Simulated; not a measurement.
# Hg3SI: what a guessed cell relaxes into, part 2 of 3

The task: take a trial cell of Hg3SI to zero force and stress.

DFT PBE, scalar-relativistic, plane waves, PAW. The steps go on from the part before.

**4. Relaxation on the finer mesh**

The end of the coarse run is made exact in the group found at a tolerance of 0.06 Å and reduced to its primitive cell.

The input, input.yaml:

```yaml
crystal:
  lattice:
    - [5.0597182211, 0.0, 0.0]
    - [0.0, 5.0597182211, 0.0]
    - [0.0, 0.0, 8.2315807933]
  atoms:
    - { symbol: Hg, position: [0.0, 0.5, 0.2357705269] }
    - { symbol: Hg, position: [0.5, 0.0, 0.2357705269] }
    - { symbol: Hg, position: [0.5, 0.5, 0.5439771018] }
    - { symbol: S, position: [0.0, 0.0, 0.3089897495] }
    - { symbol: I, position: [0.5, 0.5, 0.9902758448] }
basis:
  ecutwfc: 420
kpoints:
  mp_grid: { grid: [8, 8, 6] }
hamiltonian:
  xc: pbe
scf:
  occupations: { method: gaussian, width: 0.1 }
output:
  forces: true
  stress: true
  eigenvalues: true
  write_density: true
  write_potential: true
  elf: true
  volumetric_format: npy
relax:
  adjacent_minimum: "off"
  f_tol: 0.01
  max_steps: 80
  cell: { stress_tol: 0.05 }
```

Launch:

```bash
dft run input.yaml --threads 1 --pin off --max-ram 2560MiB --backend cpu --events-out ev --progress --plain --runs-dir out
```

What it wrote:

```text
Warning: RAYON_NUM_THREADS=1 ignored (pool sized by the plan → 1); use --threads N
[... 10 set-up lines as earlier in the session ...]
Crystal: 5 atoms, lattice volume = 210.735 Å³
Basis set: ecut = 420 eV, 4119 PW (Γ), exchange–correlation on 72×72×120 points (8 copies of the dense FFT grid, shifted against one another)
Bands: 50, of which v1, the nominal top of the filled ones, is band 42 counted from 1 (41 counted from 0)
[... 1 set-up line as earlier in the session ...]
Space group: P4mm (ITA 99), of the structure as read, at distance tolerance 6.0e-5 Å
k-points: 60 of 384 (time reversal used)
[... 10 set-up lines as earlier in the session ...]
SCF iter   1: F=—  HF=-49855.350700 eV  |F-HF|=—  |Δ(HF+E_count)|=         —  Δρ=2.22e-3  dr2=1.88e-2  ethr=1.77e-3  ⟨swp⟩=9.1  Hψ=12721  notcnv=0  defer=9
preconditioner: auto → LDOS  [metal: Δε(μ)=0.041 eV  Ē_g=9.693 eV  σ=0.100 eV  W_gap=0.23  n_scr=46 (ndim 8)  ℏωp=17.9 eV  f_vac=0.316  D(μ)=2.03/eV (n_scr^D=6)  β→1.0]
SCF iter   2: F=—  HF=-49855.351411 eV  |F-HF|=—  |Δ(HF+E_count)|=   7.10e-4  Δρ=1.25e-3  dr2=5.39e-3  ethr=2.27e-5  ⟨swp⟩=2.0  Hψ=4999  notcnv=0  defer=70
SCF iter   3: F=—  HF=-49855.350418 eV  |F-HF|=—  |Δ(HF+E_count)|=   9.92e-4  Δρ=5.47e-4  dr2=1.21e-3  ethr=6.49e-6  ⟨swp⟩=2.0  Hψ=4566  notcnv=0  defer=70
SCF iter   4: F=—  HF=-49855.350098 eV  |F-HF|=—  |Δ(HF+E_count)|=   3.21e-4  Δρ=9.86e-5  dr2=3.24e-5  ethr=1.46e-6  ⟨swp⟩=2.0  Hψ=4120  notcnv=0  defer=70
SCF iter   5: F=—  HF=-49855.350205 eV  |F-HF|=—  |Δ(HF+E_count)|=   1.08e-4  Δρ=3.28e-5  dr2=6.05e-6  ethr=3.90e-8  ⟨swp⟩=2.0  Hψ=4567  notcnv=0  defer=70
SCF iter   6: F=—  HF=-49855.350204 eV  |F-HF|=—  |Δ(HF+E_count)|=   7.46e-7  Δρ=1.43e-5  dr2=6.45e-7  ethr=7.28e-9  ⟨swp⟩=2.0  Hψ=4563  notcnv=0  defer=70
SCF iter   7: F=-49855.350204 eV  HF=-49855.350204 eV  |F-HF|=1.46e-8  |Δ(HF+E_count)|=   9.93e-8  Δρ=3.87e-6  dr2=4.42e-8  ethr=1.20e-10  ⟨swp⟩=15.8  Hψ=22783  notcnv=0
SCF 1 converged in 7 iterations: F = -49855.350204 eV  dr2 = 4.42e-8
relax step   1: F+E_penalty+E_count = -49855.35020431 eV  Δ(F+E_penalty+E_count) = +0.000e0 eV  max|allowed force component| = 8.598e-2 eV/Å  Δτ_max = 0.0000 Å  P = +0.015 GPa  Ω = 210.735 Å³  (7 SCF iters, dr2 threshold 1.00e-7 eV, accepted)
Crystal: 5 atoms, lattice volume = 211.292 Å³
Basis set: ecut = 420 eV, 4139 PW (Γ), exchange–correlation on 72×72×120 points (8 copies of the dense FFT grid, shifted against one another)
Initial density: handed on by an earlier stage of this run
Initial wavefunctions: those handed on with the density
iter 1 solved again at ethr=1.28e-6 eV; its pass at ethr=3.10e-3 eV (dr2=1.06e-3 eV) is discarded
SCF iter   1: F=—  HF=-49855.359378 eV  |F-HF|=—  |Δ(HF+E_count)|=         —  Δρ=7.78e-4  dr2=1.06e-3  ethr=1.28e-6  ⟨swp⟩=2.1  Hψ=16263  notcnv=0
preconditioner: auto → LDOS  [metal: Δε(μ)=0.044 eV  Ē_g=9.704 eV  σ=0.100 eV  W_gap=0.24  n_scr=46 (ndim 8)  ℏωp=17.9 eV  f_vac=0.316  D(μ)=1.99/eV (n_scr^D=6)  β→1.0]
SCF iter   2: F=—  HF=-49855.359289 eV  |F-HF|=—  |Δ(HF+E_count)|=   8.93e-5  Δρ=4.44e-4  dr2=8.36e-4  ethr=1.28e-6  ⟨swp⟩=2.0  Hψ=4957  notcnv=0
SCF iter   3: F=—  HF=-49855.359071 eV  |F-HF|=—  |Δ(HF+E_count)|=   2.17e-4  Δρ=1.16e-4  dr2=4.60e-5  ethr=1.01e-6  ⟨swp⟩=2.0  Hψ=4957  notcnv=0
SCF iter   4: F=—  HF=-49855.359171 eV  |F-HF|=—  |Δ(HF+E_count)|=   9.95e-5  Δρ=2.59e-5  dr2=2.12e-6  ethr=5.55e-8  ⟨swp⟩=2.1  Hψ=4327  notcnv=0
SCF iter   5: F=-49855.359170 eV  HF=-49855.359170 eV  |F-HF|=9.38e-8  |Δ(HF+E_count)|=   4.78e-7  Δρ=8.25e-6  dr2=2.00e-7  ethr=5.57e-10  ⟨swp⟩=13.2  Hψ=22770  notcnv=0
SCF 2 converged in 5 iterations: F = -49855.359170 eV  dr2 = 2.00e-7
relax step   2: F+E_penalty+E_count = -49855.35917023 eV  Δ(F+E_penalty+E_count) = -8.966e-3 eV  max|allowed force component| = 8.060e-2 eV/Å  Δτ_max = 0.0170 Å  P = -0.116 GPa  Ω = 211.292 Å³  energy of the carried Pulay correction = -7.841e-5 eV  (5 SCF iters, dr2 threshold 4.62e-7 eV, accepted)
Crystal: 5 atoms, lattice volume = 208.316 Å³
Basis set: ecut = 420 eV, 4059 PW (Γ), exchange–correlation on 72×72×120 points (8 copies of the dense FFT grid, shifted against one another)
iter 1 solved again at ethr=1.97e-5 eV; its pass at ethr=3.10e-3 eV (dr2=1.64e-2 eV) is discarded
SCF iter   1: F=—  HF=-49855.385615 eV  |F-HF|=—  |Δ(HF+E_count)|=         —  Δρ=2.86e-3  dr2=1.77e-2  ethr=1.97e-5  ⟨swp⟩=2.3  Hψ=15801  notcnv=0
preconditioner: auto → LDOS  [metal: Δε(μ)=0.034 eV  Ē_g=9.752 eV  σ=0.100 eV  W_gap=0.19  n_scr=36 (ndim 8)  ℏωp=18.0 eV  f_vac=0.315  D(μ)=1.76/eV (n_scr^D=6)  β→1.0]
SCF iter   2: F=—  HF=-49855.387215 eV  |F-HF|=—  |Δ(HF+E_count)|=   1.60e-3  Δρ=2.19e-3  dr2=2.25e-2  ethr=1.97e-5  ⟨swp⟩=2.2  Hψ=5200  notcnv=0
SCF iter   3: F=—  HF=-49855.381004 eV  |F-HF|=—  |Δ(HF+E_count)|=   6.21e-3  Δρ=3.12e-4  dr2=1.54e-4  ethr=1.97e-5  ⟨swp⟩=2.0  Hψ=4955  notcnv=0
SCF iter   4: F=—  HF=-49855.381126 eV  |F-HF|=—  |Δ(HF+E_count)|=   1.23e-4  Δρ=8.94e-5  dr2=1.57e-5  ethr=1.86e-7  ⟨swp⟩=2.0  Hψ=4919  notcnv=0
SCF iter   5: F=—  HF=-49855.381124 eV  |F-HF|=—  |Δ(HF+E_count)|=   2.53e-6  Δρ=2.35e-5  dr2=1.24e-6  ethr=1.89e-8  ⟨swp⟩=2.0  Hψ=4955  notcnv=0
SCF iter   6: F=-49855.381124 eV  HF=-49855.381124 eV  |F-HF|=1.76e-9  |Δ(HF+E_count)|=   6.51e-8  Δρ=6.00e-6  dr2=9.34e-8  ethr=4.89e-10  ⟨swp⟩=13.4  Hψ=22443  notcnv=0
SCF 3 converged in 6 iterations: F = -49855.381124 eV  dr2 = 9.34e-8
relax step   3: F+E_penalty+E_count = -49855.38112372 eV  Δ(F+E_penalty+E_count) = -2.195e-2 eV  max|allowed force component| = 4.902e-2 eV/Å  Δτ_max = 0.0908 Å  P = -0.252 GPa  Ω = 208.316 Å³  energy of the carried Pulay correction = +3.428e-4 eV  (6 SCF iters, dr2 threshold 4.06e-7 eV, accepted)
[... 11 lines left out ...]
relax step   4: F+E_penalty+E_count = -49855.39051217 eV  Δ(F+E_penalty+E_count) = -9.388e-3 eV  max|allowed force component| = 7.847e-2 eV/Å  Δτ_max = 0.0719 Å  P = -0.166 GPa  Ω = 202.446 Å³  energy of the carried Pulay correction = +1.191e-3 eV  (6 SCF iters, dr2 threshold 2.02e-7 eV, accepted)
[... 11 lines left out ...]
relax step   5: F+E_penalty+E_count = -49855.39639049 eV  Δ(F+E_penalty+E_count) = -5.878e-3 eV  max|allowed force component| = 6.523e-2 eV/Å  Δτ_max = 0.1146 Å  P = -0.078 GPa  Ω = 196.684 Å³  energy of the carried Pulay correction = +2.048e-3 eV  (6 SCF iters, dr2 threshold 3.85e-7 eV, accepted)
[... 11 lines left out ...]
relax step   6: F+E_penalty+E_count = -49855.39835814 eV  Δ(F+E_penalty+E_count) = -1.968e-3 eV  max|allowed force component| = 3.168e-2 eV/Å  Δτ_max = 0.0460 Å  P = +0.100 GPa  Ω = 196.792 Å³  energy of the carried Pulay correction = +2.032e-3 eV  (6 SCF iters, dr2 threshold 2.66e-7 eV, accepted)
[... 9 lines left out ...]
relax step   7: F+E_penalty+E_count = -49855.39863672 eV  Δ(F+E_penalty+E_count) = -2.786e-4 eV  max|allowed force component| = 1.028e-2 eV/Å  Δτ_max = 0.0097 Å  P = -0.016 GPa  Ω = 197.815 Å³  energy of the carried Pulay correction = +1.878e-3 eV  (5 SCF iters, dr2 threshold 6.27e-8 eV, accepted)
[... 9 lines left out ...]
relax step   8: F+E_penalty+E_count = -49855.39869856 eV  Δ(F+E_penalty+E_count) = -6.184e-5 eV  max|allowed force component| = 1.326e-3 eV/Å  Δτ_max = 0.0043 Å  P = +0.001 GPa  Ω = 197.700 Å³  energy of the carried Pulay correction = +1.895e-3 eV  (5 SCF iters, dr2 threshold 6.61e-9 eV, accepted)
Basis set: ecut = 420 eV, 3881 PW (Γ), exchange–correlation on 72×72×108 points (8 copies of the dense FFT grid, shifted against one another)
Initial wavefunctions: pseudopotential atomic-orbital guess (no wavefunctions were taken with the density)
iter 1 solved again at ethr=4.15e-7 eV; its pass at ethr=3.10e-3 eV (dr2=3.44e-4 eV) is discarded
SCF iter   1: F=—  HF=-49855.392213 eV  |F-HF|=—  |Δ(HF+E_count)|=         —  Δρ=2.67e-4  dr2=1.08e-5  ethr=4.15e-7  ⟨swp⟩=3.2  Hψ=19991  notcnv=0
preconditioner: auto → LDOS  [metal: Δε(μ)=0.035 eV  Ē_g=9.857 eV  σ=0.100 eV  W_gap=0.19  n_scr=36 (ndim 8)  ℏωp=18.5 eV  f_vac=0.295  D(μ)=1.55/eV (n_scr^D=2)  β→1.0]
SCF iter   2: F=—  HF=-49855.396869 eV  |F-HF|=—  |Δ(HF+E_count)|=   4.66e-3  Δρ=3.43e-5  dr2=5.52e-6  ethr=1.30e-8  ⟨swp⟩=3.5  Hψ=6479  notcnv=0
SCF iter   3: F=—  HF=-49855.397004 eV  |F-HF|=—  |Δ(HF+E_count)|=   1.35e-4  Δρ=1.60e-5  dr2=5.75e-7  ethr=6.65e-9  ⟨swp⟩=2.0  Hψ=4241  notcnv=0
SCF iter   4: F=—  HF=-49855.397026 eV  |F-HF|=—  |Δ(HF+E_count)|=   2.12e-5  Δρ=1.06e-5  dr2=3.73e-7  ethr=6.93e-10  ⟨swp⟩=2.0  Hψ=4837  notcnv=0
SCF iter   5: F=—  HF=-49855.397026 eV  |F-HF|=—  |Δ(HF+E_count)|=   2.41e-7  Δρ=1.40e-6  dr2=9.46e-9  ethr=4.49e-10  ⟨swp⟩=2.0  Hψ=4771  notcnv=0
SCF iter   6: F=—  HF=-49855.397026 eV  |F-HF|=—  |Δ(HF+E_count)|=   3.46e-9  Δρ=4.54e-7  dr2=4.02e-10  ethr=1.14e-11  ⟨swp⟩=2.0  Hψ=4841  notcnv=0
SCF iter   7: F=-49855.397026 eV  HF=-49855.397026 eV  |F-HF|=2.18e-11  |Δ(HF+E_count)|=  5.82e-11  Δρ=8.21e-8  dr2=1.14e-11  ethr=1.00e-12  ⟨swp⟩=7.5  Hψ=17488  notcnv=0
SCF 9 converged in 7 iterations: F = -49855.397026 eV  dr2 = 1.14e-11
relax step   9: F+E_penalty+E_count = -49855.39702587 eV  Δ(F+E_penalty+E_count) = +1.673e-3 eV  max|allowed force component| = 1.384e-3 eV/Å  Δτ_max = 0.0000 Å  P = -0.002 GPa  Ω = 197.700 Å³  stress off target by 6.50e-3 GPa  SCF on the basis re-selected at this cell (its energy is not comparable with the rows above)  (7 SCF iters)
basis re-selected at this cell: Δ(F+E_penalty+E_count) = +1.673e-3 eV, ΔP = -0.003 GPa vs the last step (what re-selecting the basis moved, of the pressure what is left beyond the Pulay correction that the steps carried, after the strain that the cell walked since its last selection, with what the two solves' SCF thresholds leave and, on support functions, any second-order correction that the steps lacked; it is no measure of the basis error at this ecutwfc). The dense FFT grid was sized anew with the basis: this SCF ran on 36×36×54 points, the steps before it on 36×36×60, so part of this shift can come from that change (see relax.cell in the input reference). This SCF's stress stands 6.50e-3 GPa from its target on what of the cell is left free (relax.cell.stress_tol is 5.00e-2 GPa) and its largest allowed force component is 1.38e-3 eV/Å (relax.f_tol is 1.00e-2 eV/Å): within both
WARN: The input density's exchange-correlation potential varies sharply where the density is thin. Do not read a vacuum level from v_tot or v_xc, or from such a field of the output density. On a cell that repeats whose density bears no net charge and no dipole along the vacuum's axis use v_es (v_loc + v_h of the components); under efield.dipole_correction with no amplitude use v_es + v_field, which holds any external_charges[].barrier, or the levels of the report's work_function block, which leave it out; under a non-zero efield.amplitude the vacuum is tilted and has no level; on a cell that repeats and bears such a dipole with no correction it is tilted too, and efield.dipole_correction with no amplitude gives each side of its ramp a level where efield: is served; in a cell that repeats whose density bears a net charge (total_charge, or a fill off its count) it is curved and has none; of a slab under crystal.periodic whose density bears no net charge use v_es, which has a level on each side, short of where the two are joined; of another it falls or rises all the way out and has none; of a slab beside external_charges read slab_vacuum_level instead, which it has where they leave it neutral. The grid or the basis barely resolves most such structure, and the values can differ between equally converged runs; as a rule a tighter scf.convergence.dr2_threshold does not remove it. Where the density itself ripples (under the LDA too) a higher basis.ecutwfc lessens it. The files hold the spikes' plane waves up to the density's cutoff. Files: v_tot and the like, and their columns of v_z.tsv (output.write_potential); v_xc and the like, and their columns of v_comp_z.tsv (output.write_potential_components); where files of the output density stand in their place, no point of their own thin density is over the threshold below, and this is of outcome.potential() and, of a run that writes arrays (npy), the arrays of these names. Measured: with its Gaussian average of σ = 0.25 Å subtracted twice, the exchange-correlation potential is over 0.1 eV at 452 of the grid points where the equally averaged density (valence and model cores) is under 1e-3 e/Å³, and 2.27 eV at the most among them, at an averaged density of 5.4e-4 e/Å³. See output.write_potential in the manual, Limitations
SCF converged after 7 iterations
Free energy (F): -49855.397026 eV
Harris-Foulkes:  -49855.397026 eV  (|F-HF|=2.18e-11)
Internal energy: -49855.389292 eV  (E = F + TS)
E sigma→0 (E₀):  -49855.393159 eV
Entropy (-TS):   -0.007734 eV (-1.547 meV/atom)
Fermi energy:    5.081645 eV
--- Per-component energies (eV) ---
  E_band       = -2095.837306
  E_kinetic    = 2104.663164
  E_local      = -15474.096275  (includes V_loc(G=0)·N_el)
  E_nonlocal   = 157.111823
  E_hartree    = 6932.659267
  E_xc         = -883.618139
  E_vxc        = -998.752057  (∫ρ·V_xc dr)
  E_paw        = -35251.755733  (= ΣΔE_a)
  E_vpaw       = -1750.085404  (= ΣTr[D̂ρ^β])
  E_aug_tail   = 0.002764  (compensation charges beyond the density's cutoff)
  E_ewald      = -7440.356162
  E_smearing   = -0.007734  (= −TS)
  E_closure    = 0.000000  (closes the sum)
  Σ components = -49855.397026   (vs F -49855.397026, Δ=0.00e0)
--- Forces (eV/Å), atoms counted from 1 ---
  atom   1  Hg    -0.00000000     0.00000000     0.00026641
  atom   2  Hg     0.00000000     0.00000000     0.00026641
  atom   3  Hg    -0.00000000     0.00000000    -0.00138380
  atom   4  S      0.00000000     0.00000000     0.00044076
  atom   5  I      0.00000000     0.00000000     0.00041151
  max |Σ_I F_I| component: 1.29e-6 eV/Å
--- Stress (GPa, compression-positive) ---
        0.000594       0.000000      -0.000000
        0.000000       0.000594      -0.000000
       -0.000000      -0.000000      -0.006496
  P = ⅓ Tr σ = -0.0018 GPa (-0.018 kbar)
--- Band table (eV; the first three rows and the last of 60) ---
  k-point 0: bands = ["-109.1798", "-109.1798", "-108.4776", "-57.6911", "-57.6911", "-57.6223", "-57.6223", "-57.6069", "-57.6065", "-56.9312", "-56.9312", "-56.9274", "-39.3179", "-39.3042", "-39.3042", "-39.2627", "-39.2625", "-7.9040", "-6.8586", "-1.6192", "-1.4275", "-1.4112", "-1.4112", "-1.1942", "-1.0601", "-1.0601", "-0.9663", "-0.8593", "-0.6734", "-0.3714", "-0.3153", "-0.3029", "-0.2557", "-0.2557", "1.5961", "1.8181", "1.8181", "1.9020", "3.7216", "3.7216", "3.7436", "3.7803", "6.4964", "8.7008", "9.4981", "9.4981", "10.0233", "11.0245", "11.0245", "11.8602"]
  k-point 1: bands = ["-109.1798", "-109.1798", "-108.4776", "-57.6911", "-57.6911", "-57.6223", "-57.6223", "-57.6069", "-57.6065", "-56.9312", "-56.9312", "-56.9274", "-39.3179", "-39.3042", "-39.3042", "-39.2627", "-39.2625", "-7.9035", "-6.8569", "-1.6191", "-1.4577", "-1.4096", "-1.4096", "-1.1940", "-1.0589", "-1.0589", "-0.9721", "-0.8590", "-0.6734", "-0.3717", "-0.3149", "-0.3029", "-0.2635", "-0.2635", "1.4311", "1.8246", "1.8246", "2.1998", "3.7298", "3.7298", "3.7806", "3.7874", "6.2216", "8.8369", "9.3305", "9.3305", "9.9620", "11.2718", "11.2718", "11.4208"]
  k-point 2: bands = ["-109.1798", "-109.1798", "-108.4776", "-57.6911", "-57.6911", "-57.6223", "-57.6223", "-57.6069", "-57.6065", "-56.9312", "-56.9312", "-56.9274", "-39.3179", "-39.3042", "-39.3042", "-39.2627", "-39.2625", "-7.9025", "-6.8536", "-1.6191", "-1.5175", "-1.4063", "-1.4063", "-1.1937", "-1.0565", "-1.0565", "-0.9811", "-0.8584", "-0.6734", "-0.3723", "-0.3144", "-0.3030", "-0.2789", "-0.2789", "1.2960", "1.8374", "1.8374", "2.6052", "3.7465", "3.7465", "3.7813", "3.9620", "5.6158", "9.0776", "9.0776", "9.1187", "9.8526", "10.8038", "11.6972", "11.6972"]
  k-point 59: bands = ["-109.1798", "-109.1798", "-108.4776", "-57.6930", "-57.6892", "-57.6241", "-57.6206", "-57.6067", "-57.6067", "-56.9312", "-56.9312", "-56.9274", "-39.3178", "-39.3042", "-39.3042", "-39.2627", "-39.2624", "-7.3031", "-6.7946", "-2.3788", "-2.3788", "-1.3570", "-1.3570", "-1.3316", "-1.2119", "-1.0193", "-0.9647", "-0.8835", "-0.8835", "-0.4649", "-0.4226", "-0.4226", "-0.3153", "-0.1990", "0.8967", "0.8967", "1.6206", "3.2930", "3.2930", "3.7096", "4.7484", "7.0901", "7.8507", "7.8507", "8.6078", "8.6078", "9.8770", "11.5097", "11.9977", "11.9977"]
--- Relaxed structure (8 steps of the walk, 8 accepted, 1 SCFs on fresh bases) ---
  F+E_penalty+E_count = -49855.39702587 eV   max|allowed force component| = 1.384e-3 eV/Å   (the final SCF, on the basis selected at the relaxed cell)
  cell:  # Å, volume = 197.7005 Å³
    - [5.128769297059536, 0.0, 3.147120112862256e-32]
    - [0.0, 5.128769297059536, 0.0]
    - [5.120003198441567e-32, 0.0, 7.515906145462583]
  atoms:
    - { symbol: Hg, position: [-2.8414758305898496e-33, 0.5, 0.24953043268730485] }
    - { symbol: Hg, position: [0.5, 0.0, 0.24953043268730485] }
    - { symbol: Hg, position: [0.5, 0.5, 0.530318033574416] }
    - { symbol: S, position: [-3.1650196291164905e-33, 0.0, 0.311293464694635] }
    - { symbol: I, position: [0.5, 0.5, 0.9741113862563392] }
```

Wall time 2.7 min (1 thread of AMD EPYC 9R45 (Zen 5), shared host); peak memory 0.79 GiB.

Step by step:

| step | E - E(step 1) (eV/cell) | largest force component (eV/Å) | pressure (GPa) | volume (Å³) |
| --- | --- | --- | --- | --- |
| 1 | 0.0000 | 0.0860 | 0.02 | 210.73 |
| 2 | -0.0090 | 0.0806 | -0.12 | 211.29 |
| 3 | -0.0309 | 0.0490 | -0.25 | 208.32 |
| 4 | -0.0403 | 0.0785 | -0.17 | 202.45 |
| 5 | -0.0462 | 0.0652 | -0.08 | 196.68 |
| 6 | -0.0482 | 0.0317 | 0.10 | 196.79 |
| 7 | -0.0484 | 0.0103 | -0.02 | 197.82 |
| 8 | -0.0485 | 0.0013 | 0.00 | 197.70 |
| 9 | -0.0468 | 0.0014 | 0.00 | 197.70 |

Step 1 is the start. Step 9 repeats the geometry before it on a plane-wave basis chosen anew for that cell, so its energy need not be comparable with the rows above.

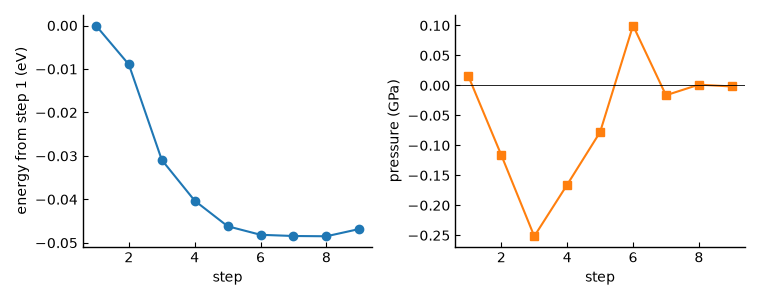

Energy and pressure along the relaxation.

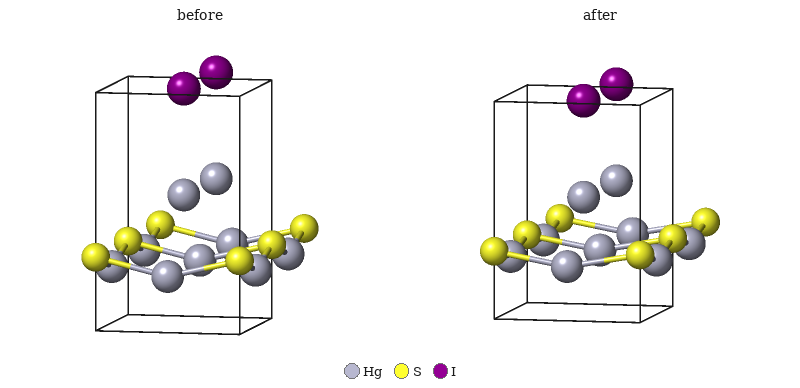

The structure before (left) and after (right) the relaxation, drawn at the same scale.

|  | before | after | change |
| --- | --- | --- | --- |
| a (Å) | 5.060 | 5.129 | +1.4 % |
| b (Å) | 5.060 | 5.129 | +1.4 % |
| c (Å) | 8.232 | 7.516 | -8.7 % |
| volume (Å³/atom) | 42.15 | 39.54 | -6.2 % |
| shortest distance (Å) | 2.601 | 2.606 | +0.2 % |
| space group (0.01 Å) | P4mm | P4mm | same |

Forces and stress were held to the start's 8 operations: a distortion of lower symmetry was not tested.

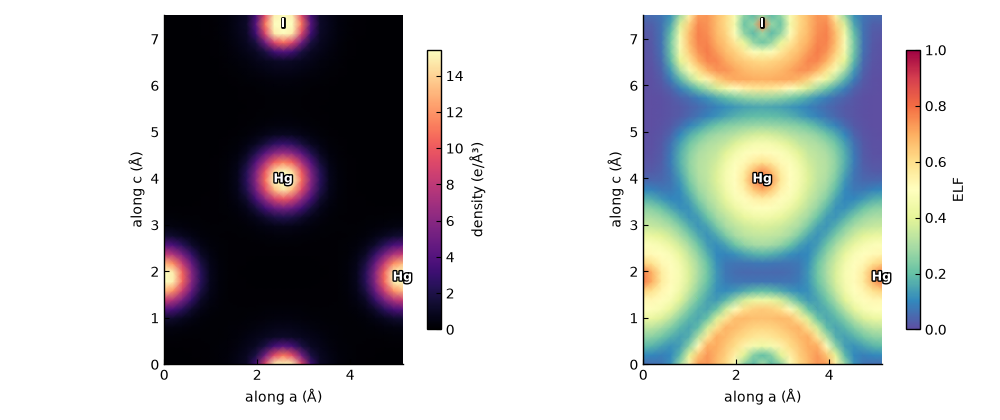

Density (left) and ELF (right) in a lattice plane of the grid's cell (edges 5.13 and 7.52 Å, at 0.500 of the third edge), which holds Hg and I. Only atoms in the plane are labelled; the density scale stops at 15.42 e/Å³. Both are smooth fields of the valence electrons: close to the nuclei they are not physical.

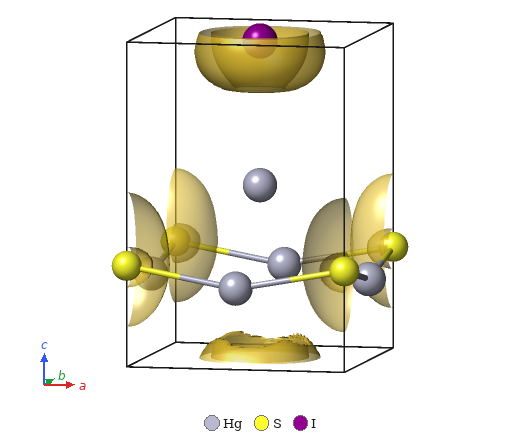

Surface of ELF = 0.72, drawn in one cell.

Outside the cores ELF peaks at 0.95 beside S, off the lines to its neighbours, 0.8 Å from S; 0.78 beside I, off the lines to its neighbours, 1.3 Å from I.

(Continued in part 3 of 3.)
